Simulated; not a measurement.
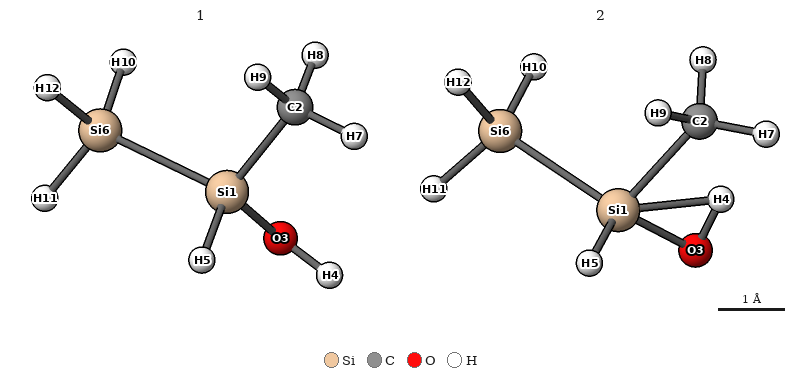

Two geometries of CH8OSi2 (started from a transition state, displaced along its imaginary mode), drawn at one scale. One is the start of a relaxation, the other its converged end. A ball-and-stick model, seen at a tilt.

Computed with RKS PBE0-D4/def2-TZVP. Settings: force threshold 0.005 eV/Å; at most 200 steps.

Q: Which geometry has the lower energy?

A: Structure 1 is the relaxed one. H4 moves most after the best rigid fit: 1.29 Å. Largest moves by element: H 1.29 Å, O 0.39 Å, C 0.34 Å, Si 0.31 Å. Near-neighbour distances that change, for instance: C2–H4 1.655 → 3.239 Å, Si1–H4 1.627 → 2.266 Å, Si1–C2 1.954 → 1.869 Å, O3–H4 1.008 → 0.958 Å. Bond angles that change, for instance: Si1–O3–H4 71.9° → 117.6°, C2–Si1–O3 90.2° → 112.1°, Si1–C2–H9 89.6° → 110.3°. Among other motions, torsion angles change about Si1–O3 by about 70°. Over 14 accepted moves (15 points after the start) the energy falls by 43.1 kcal/mol. The largest force component goes from 2.9 to 0.0034 eV/Å. The line search rejected the trial step at point 8 of the run, counted from 0.

Timing: the PBE0-D4/def2-TZVP run behind this (12 atoms in its input) took 42 s of wall time on 4 threads (processor not recorded). The program was a development build.
